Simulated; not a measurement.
# Band structure of GaS

A single layer of GaS with a hexagonal cell, 4.6 Å from its lowest to its highest nuclei, a = 3.533 Å in the plane. The plot shows bands calculated with the LDA functional (a plane-wave cutoff of 420 eV and 6 × 6 × 1 k-points). Dots are the computed points. Zero is the top of the valence band.

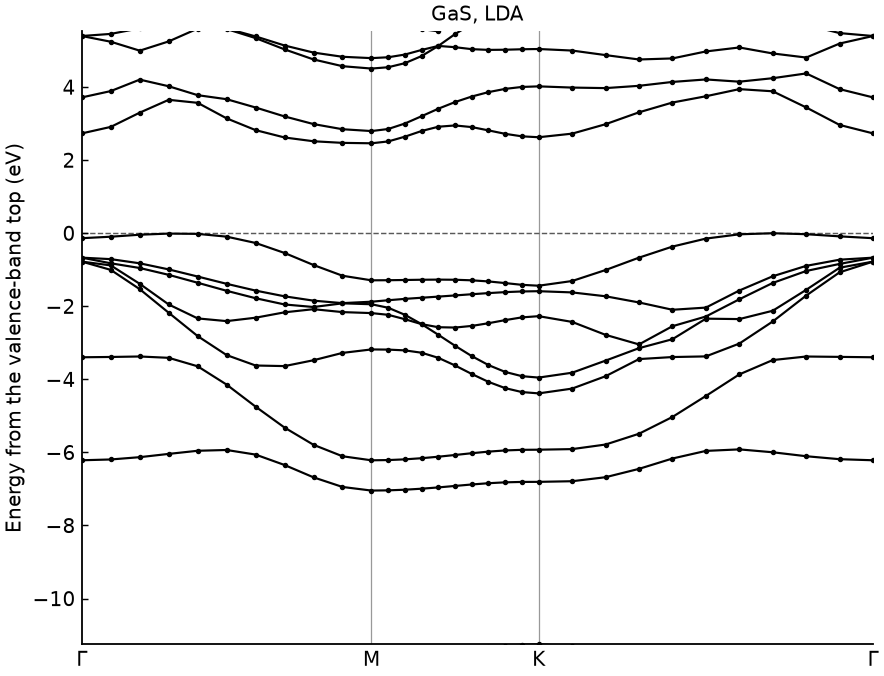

**Where on the path is the highest filled state?** Between Γ and K (about 30 % of the way from Γ). Another maximum, between Γ and M (about 30 % of the way from Γ), lies only 10 meV lower.

**Where is the bottom of the conduction band?** At M.

**Is the gap on this path direct, and how large is it?** Indirect, 2.46 eV; the smallest vertical gap is 2.87 eV.

LDA as a rule gives too small a gap, so the measured one is probably larger.

Run time: 3.1 s on 4 threads of Intel Xeon Platinum 8488C (Sapphire Rapids), shared host (SCF and bands, LDA, GaS, 4 atoms, k-mesh 6×6×1, cutoff 420 eV).
